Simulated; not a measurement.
CH₅AlN₂

```yaml
atoms:
  - { symbol: N, position_ang: [-0.2594, -0.2055, -1.6529] }
  - { symbol: C, position_ang: [0.1368, 0.1133, -0.4524] }
  - { symbol: N, position_ang: [1.2718, 0.8811, -0.3097] }
  - { symbol: Al, position_ang: [-0.9085, -0.4793, 1.1429] }
  - { symbol: H, position_ang: [-1.1554, -0.7161, -1.6156] }
  - { symbol: H, position_ang: [1.7621, 0.9012, 0.5823] }
  - { symbol: H, position_ang: [1.8393, 1.0343, -1.1509] }
  - { symbol: H, position_ang: [-2.3225, -1.1491, 0.8035] }
  - { symbol: H, position_ang: [-0.3642, -0.3799, 2.6528] }
```

The calculation used an electronic-structure code, RKS PBE/def2-SVP.

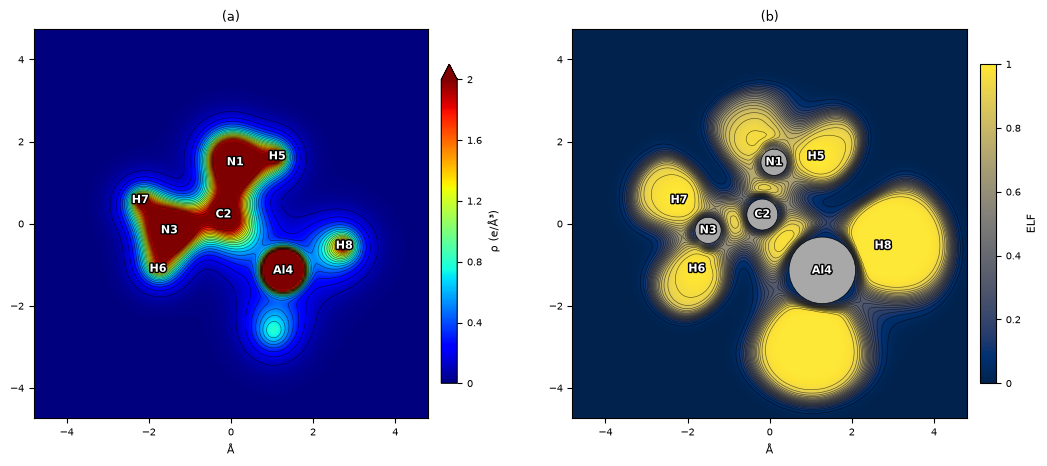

Figure 1. (a) electron density; (b) ELF on the plane of atoms C2, N1 and H5. Grey discs cover the atomic cores in the ELF map.

Q: What do the fields say about this system?

A: The section cuts through N, C, Al and H sites. C–N (1.30 Å): ρ at the midpoint is about 2.6 e/Å³; the ELF peaks at about 0.90 between the atoms; a covalent bond. C–Al (2.00 Å): the density is about 0.68 e/Å³ at the midpoint; the ELF peaks at about 0.95 between the atoms, as expected for a polar covalent bond. N–H (1.02 Å): ρ is about 2.8 e/Å³ halfway; the ELF climbs to about 1 towards the hydrogen, as it does in any bond to H: an ordinary covalent bond to hydrogen. C–N (1.38 Å): the density is about 2.2 e/Å³ at the midpoint; the ELF peaks at about 0.90 between the atoms, as expected for localised, covalent bonding. Al–H (1.60 Å): the density is about 0.52 e/Å³ at the midpoint; the ELF climbs to about 1 towards the hydrogen. The ELF also peaks beside N1, away from the bonds: lone-pair regions.

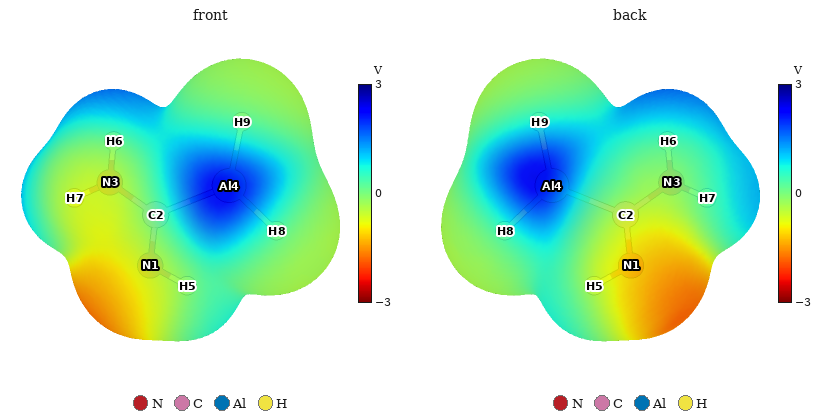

Figure 2. The electrostatic potential painted on the density surface at 0.001 e/bohr³, seen from the front and from behind; red is negative and blue positive.

Q: Describe the electrostatic potential map.

A: The most negative region (about −1.8 V, or −42 kcal/mol for a unit charge) lies over N1, the most positive (about +2.3 V, or +53 kcal/mol for a unit charge) over Al4. N1 is a likely acceptor of a hydrogen bond.

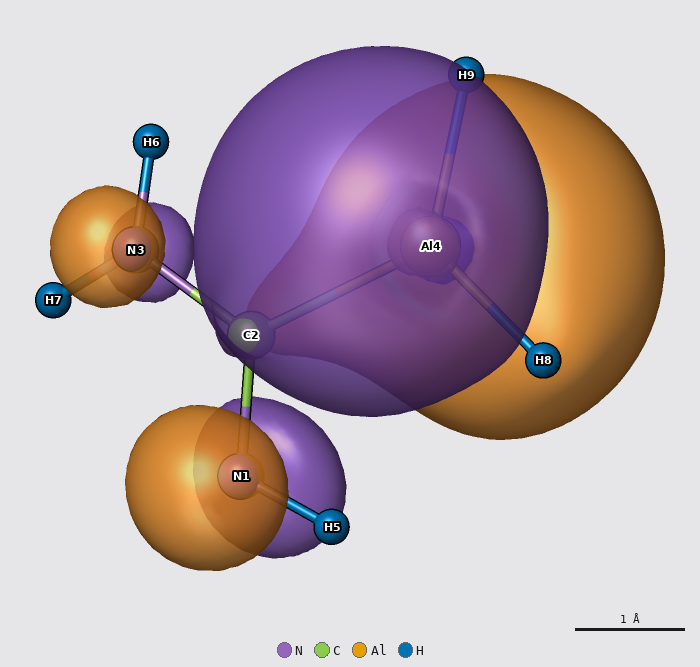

Figure 3. The LUMO at ±0.08 Å⁻³ᐟ² (orange and purple are the two phases), seen at a tilt.

Q: What is the character of this orbital?

A: Its weight (Hirshfeld) is mainly on Al4 (about 70 %), N1 (about 10 %) and C2 (about 10 %). Its energy is −2.58 eV.

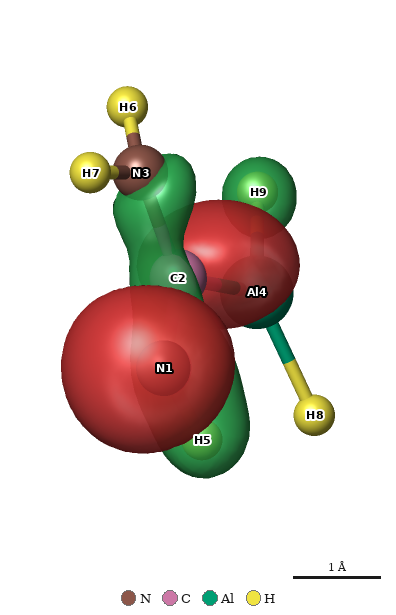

Figure 4. The HOMO at ±0.15 Å⁻³ᐟ² (green and red are the two phases), seen at an oblique angle.

Q: What is the character of this orbital?

A: It lies mainly on N1 (about 55 %), C2 (about 15 %) and Al4 (about 10 %). Its energy is −5.17 eV.

Time and hardware: the PBE/def2-SVP relaxation behind this (9 atoms in its input) took 20 s of wall time on one thread of Arm Neoverse V1, with a peak memory of 0.11 GiB. Launch command: `dft run input.yaml --threads 1 --pin off --max-ram 2048MiB --backend cpu --events-out ev --progress --plain --runs-dir out`. The host was shared with other jobs. The program was a development build.
